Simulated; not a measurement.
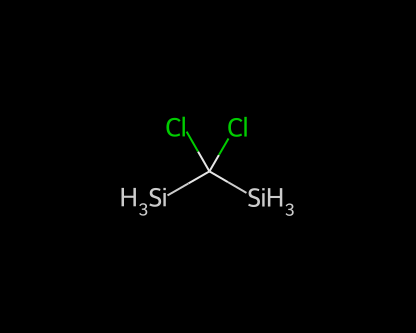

Figure made from data computed with an electronic-structure code.

A structural formula.

> Write the SMILES.

[SiH3]C([SiH3])(Cl)Cl

> What is the molecular formula?

CH6Cl2Si2.

> An optimisation with PBE0-D4/def2-TZVP gave a structure of which point group?

C2v.

Time and hardware: the PBE0-D4/def2-TZVP relaxation behind this (11 atoms in its input) needed 35 s of wall time on 4 threads of Arm Neoverse V1. The host was shared, and the program was a development build.
